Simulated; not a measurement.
# C2HOS (charge -1): molecular dynamics, part 2 of 2

The plan is to follow the molecule's vibrations and see whether its bonds hold. The start is relaxed first. Runs: 40 steps of 4 fs under a Nosé-Hoover thermostat at 300 K; 150 steps of 0.5 fs at constant energy, with velocities drawn for 500 K. SMILES of the start: S=C1[CH-]O1.

RKS PBE0-D4/def2-SVP. The steps go on from the part before.

## Step 6: Run 2

150 steps of 0.5 fs at constant energy, with velocities drawn for 500 K, from the relaxed start.

Input file input.yaml:

```yaml
crystal:
  periodic: [false, false, false]
  atoms:
    - { symbol: S, position_ang: [1.656439, 0.997207, 0.703449] }
    - { symbol: C, position_ang: [0.448989, 0.078203, 0.027949] }
    - { symbol: C, position_ang: [-0.750104, 0.01609, -0.711763] }
    - { symbol: O, position_ang: [0.237292, -1.200069, -0.032695] }
    - { symbol: H, position_ang: [-1.592617, 0.10857, 0.01306] }
total_charge: -1
basis:
  gaussian: { orbitals: def2-SVP }
hamiltonian:
  xc: pbe0
  dispersion: d4
md:
  timestep: 0.5
  n_steps: 150
  ensemble: nve
  temperature: 500.0
  initial_velocities: maxwell_boltzmann
  seed: 560269
scf:
  lower_state_search: "off"
```

Launch:

```sh
$ dft run input.yaml --threads 1 --pin off --max-ram 2048MiB --backend cpu --events-out ev --progress --plain --runs-dir out
```

Output, cut to the lines that bear on the results:

```text
Warning: RAYON_NUM_THREADS=1 ignored (pool sized by the plan → 1); use --threads N
[...]
Functional definition: PBE0
[...]
698 factors; integrals over basis functions are off by at most 3.3e-4 eV
[...]
mean field -14955.43745211 eV, -549.6021892053 hartree, gradient 4.3e-6 eV, S^2 0.000000; 0 other end points of the search recorded, 0 dependent functions left out
[...]
reference -14955.43746616 eV, -549.6021897219 hartree; 19, 19 occupied and 46, 46 virtual orbitals, 698 factors
md step     0: t =     0.00 fs  T =   500.0 K  F+E_penalty+E_count = -14955.53454081 eV  E_kin = 0.193890 eV  conserved = -14955.34065081 eV  (15 SCF iters)
[...]
md step    19: t =     9.50 fs  T =   243.5 K  F+E_penalty+E_count = -14955.43480020 eV  E_kin = 0.094418 eV  conserved = -14955.34038234 eV  (16 SCF iters)
[...]
md step    38: t =    19.00 fs  T =   103.9 K  F+E_penalty+E_count = -14955.38058549 eV  E_kin = 0.040281 eV  conserved = -14955.34030457 eV  (17 SCF iters)
[...]
md step    57: t =    28.50 fs  T =   144.4 K  F+E_penalty+E_count = -14955.39654949 eV  E_kin = 0.056006 eV  conserved = -14955.34054345 eV  (17 SCF iters)
[...]
md step    74: t =    37.00 fs  T =   233.6 K  F+E_penalty+E_count = -14955.43105806 eV  E_kin = 0.090604 eV  conserved = -14955.34045373 eV  (17 SCF iters)
md step    75: t =    37.50 fs  T =   253.0 K  F+E_penalty+E_count = -14955.43861573 eV  E_kin = 0.098113 eV  conserved = -14955.34050319 eV  (17 SCF iters)
```

## Step 7: More of the same log: dynamics from the start

Output, continued, cut to the lines that bear on the results:

```text
md step    76: t =    38.00 fs  T =   270.6 K  F+E_penalty+E_count = -14955.44550406 eV  E_kin = 0.104944 eV  conserved = -14955.34055990 eV  (17 SCF iters)
[...]
md step    94: t =    47.00 fs  T =   209.7 K  F+E_penalty+E_count = -14955.42165463 eV  E_kin = 0.081312 eV  conserved = -14955.34034288 eV  (15 SCF iters)
[...]
md step   112: t =    56.00 fs  T =   328.4 K  F+E_penalty+E_count = -14955.46788137 eV  E_kin = 0.127344 eV  conserved = -14955.34053739 eV  (16 SCF iters)
[...]
md step   130: t =    65.00 fs  T =   368.5 K  F+E_penalty+E_count = -14955.48341359 eV  E_kin = 0.142897 eV  conserved = -14955.34051686 eV  (22 SCF iters)
[...]
md step   148: t =    74.00 fs  T =   174.9 K  F+E_penalty+E_count = -14955.40831133 eV  E_kin = 0.067841 eV  conserved = -14955.34047062 eV  (17 SCF iters)
[...]
md step   149: t =    74.50 fs  T =   183.0 K  F+E_penalty+E_count = -14955.41139931 eV  E_kin = 0.070953 eV  conserved = -14955.34044637 eV  (17 SCF iters)
[...]
md step   150: t =    75.00 fs  T =   192.0 K  F+E_penalty+E_count = -14955.41487420 eV  E_kin = 0.074460 eV  conserved = -14955.34041384 eV  (17 SCF iters)
Total energy: -14955.41488843 eV, -549.6013600054 hartree
Atom 0 at     1.683307     1.000743     0.717305 Å, force    -0.427399    -0.217191    -0.280636 eV/Å
Atom 1 at     0.449746     0.115287     0.018248 Å, force    -0.991862     0.359754    -0.363747 eV/Å
Atom 2 at    -0.773190    -0.083393    -0.710588 Å, force     1.361304     1.000154    -0.562644 eV/Å
Atom 3 at     0.205083    -1.158127    -0.046917 Å, force     0.308923    -1.046956     0.498812 eV/Å
Atom 4 at    -1.669906     0.073922    -0.100313 Å, force    -0.250967    -0.095762     0.708216 eV/Å
Dipole moment:     0.086904     0.052829     0.369209 e Å
Checks for a lower state left out: stability, starts, cluster_reference, orbital_swaps, neighbouring_geometries, increment
```

It took 3 min on 1 thread of Arm Neoverse V1, shared host; peak memory 0.1 GiB.

## Step 8: Frames and traces

The trajectory, every 6 steps (energies from step 0):

| time (fs) | T (K) | potential energy change (meV/atom) | total energy change (meV/atom) |
| --- | --- | --- | --- |
| 0.0 | 500 | 0.0 | 0.00 |
| 3.0 | 401 | 7.7 | 0.05 |
| 6.0 | 291 | 16.2 | 0.04 |
| 9.0 | 234 | 20.7 | 0.07 |
| 12.0 | 285 | 16.7 | 0.02 |
| 15.0 | 246 | 19.7 | 0.03 |
| 18.0 | 144 | 27.6 | 0.04 |
| 21.0 | 99 | 31.2 | 0.05 |
| 24.0 | 154 | 26.9 | 0.03 |
| 27.0 | 166 | 25.9 | 0.02 |
| 30.0 | 98 | 31.2 | 0.06 |
| 33.0 | 116 | 29.8 | 0.04 |
| 36.0 | 197 | 23.5 | 0.05 |
| 39.0 | 292 | 16.2 | 0.00 |
| 42.0 | 219 | 21.8 | 0.06 |
| 45.0 | 192 | 23.9 | 0.04 |
| 48.0 | 242 | 20.1 | 0.06 |
| 51.0 | 373 | 9.8 | 0.01 |
| 54.0 | 370 | 10.1 | 0.03 |
| 57.0 | 291 | 16.3 | 0.04 |
| 60.0 | 256 | 19.0 | 0.06 |
| 63.0 | 353 | 11.4 | 0.02 |
| 66.0 | 362 | 10.7 | 0.01 |
| 69.0 | 227 | 21.2 | 0.05 |
| 72.0 | 146 | 27.5 | 0.06 |
| 75.0 | 192 | 23.9 | 0.05 |

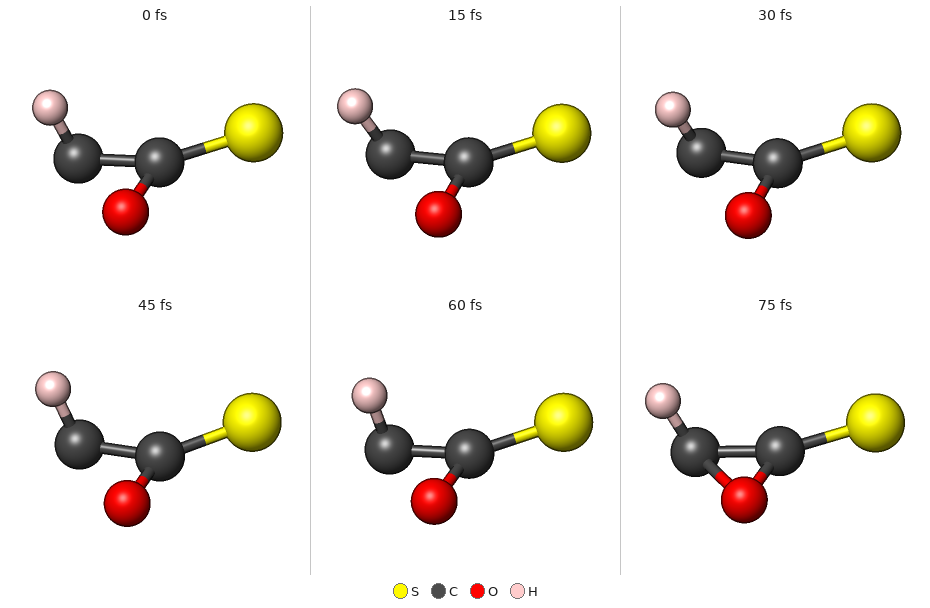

The system at six times, viewed from a chosen angle. Sticks join atoms within a bonding distance in each frame.

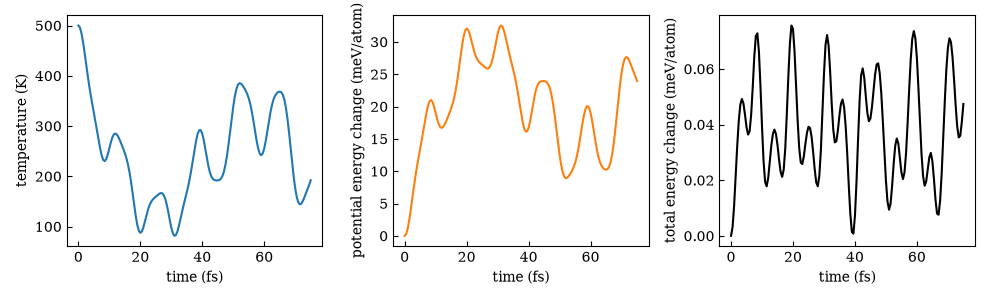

Time series of the run, each on its own scale.

## Step 9: Frames from the trajectory

Positions (Å) and forces (eV/Å):

```xyz
5
time_fs=9.5 T=243 dE=0.0997
S     1.641    0.991    0.687    0.133    0.262    0.278
C     0.416    0.068    0.057    1.069   -1.285    0.064
C    -0.732    0.096   -0.710   -0.132   -0.367   -0.726
O     0.281   -1.244   -0.017   -0.561    1.519   -0.052
H    -1.616    0.176   -0.073   -0.510   -0.129    0.437
5
time_fs=19.0 T=104 dE=0.1540
S     1.629    0.990    0.678    0.489    0.221    0.494
C     0.440    0.001    0.085   -0.789    2.054   -0.947
C    -0.748    0.153   -0.731    1.075   -0.413   -0.018
O     0.299   -1.232   -0.004   -0.398   -1.823   -0.066
H    -1.628    0.130   -0.075   -0.377   -0.039    0.536
5
time_fs=28.0 T=156 dE=0.1335
S     1.629    0.995    0.680    0.088    0.013    0.209
C     0.429    0.017    0.061    0.309   -0.739   -0.223
C    -0.739    0.177   -0.732   -0.103   -0.789    0.425
O     0.298   -1.269    0.004   -0.148    1.253   -0.226
H    -1.562    0.081    0.019   -0.147    0.262   -0.185
5
time_fs=37.5 T=253 dE=0.0959
S     1.631    1.001    0.688   -0.124   -0.252   -0.100
C     0.442    0.012    0.025    0.811    0.047    0.660
C    -0.738    0.151   -0.713   -0.949   -0.447    0.068
O     0.286   -1.265    0.001   -0.241    0.666   -0.244
H    -1.599    0.207    0.026    0.504   -0.014   -0.385
5
time_fs=47.0 T=210 dE=0.1129
S     1.632    1.001    0.695    0.602    0.068    0.189
C     0.490    0.017    0.017   -1.454    1.033   -0.490
C    -0.755    0.091   -0.707    0.437    0.066    0.361
O     0.260   -1.231   -0.013   -0.268   -0.677    0.117
H    -1.595    0.328    0.032    0.682   -0.490   -0.178
5
time_fs=56.0 T=328 dE=0.0667
S     1.645    1.001    0.705    0.114   -0.024   -0.112
C     0.467    0.074   -0.010    0.915   -0.770    0.692
C    -0.731    0.029   -0.701   -0.833   -0.170   -0.126
O     0.224   -1.220   -0.023    0.213    0.891   -0.177
H    -1.456    0.192    0.132   -0.409    0.073   -0.278
5
time_fs=65.5 T=367 dE=0.0516
S     1.663    1.002    0.713    0.130   -0.010   -0.114
C     0.477    0.097   -0.003   -0.783   -0.077    0.080
C    -0.748   -0.044   -0.700    0.444    0.408   -0.444
O     0.199   -1.177   -0.039    0.663   -0.528    0.173
H    -1.552    0.087    0.037   -0.455    0.207    0.305
5
time_fs=75.0 T=192 dE=0.1197
S     1.683    1.001    0.717   -0.427   -0.217   -0.281
C     0.450    0.115    0.018   -0.992    0.360   -0.364
C    -0.773   -0.083   -0.711    1.361    1.000   -0.563
O     0.205   -1.158   -0.047    0.309   -1.047    0.499
H    -1.670    0.074   -0.100   -0.251   -0.096    0.708
```

On run 2: The temperature starts at 500 K and averages 272 K in the second half, where it ranges from 144 to 385 K; a mean near half the start is what vibrations about a minimum give, since they share energy equally between motion and strain. The total energy strays from its start by at most 0.08 meV/atom, 0.4 % of the mean kinetic energy, which is good for a step of 0.5 fs. No bond forms or breaks.

## Step 10: Summary of results

This closing draws on all 2 parts.

```
                                     quantity                                     value
                      relaxation of the start                   9 moves, 0.159 eV lower
                                run 1: length                          40 steps of 4 fs
      run 1: temperature, first and last step                             300 and 106 K
              run 1: temperature, second half             mean 307 K, from 103 to 946 K
         run 1: potential energy, second half  +852 meV/atom from this run's first step
run 1: largest change of the conserved energy                          3860.62 meV/atom
                run 1: bonds formed or broken                                         1
                                run 2: length                       150 steps of 0.5 fs
      run 2: temperature, first and last step                             500 and 192 K
              run 2: temperature, second half             mean 272 K, from 144 to 385 K
         run 2: potential energy, second half   +18 meV/atom from this run's first step
    run 2: largest change of the total energy                             0.08 meV/atom
                run 2: bonds formed or broken                                         0
```

Mean temperatures of the second halves: none that means anything (unstable run), 272 K. Bonds changed in run 1 (an artefact of the unstable or too long step). Averages from a run of 75 fs with 5 atoms are rough. The nuclei move classically, without zero-point motion, which matters most for hydrogen.
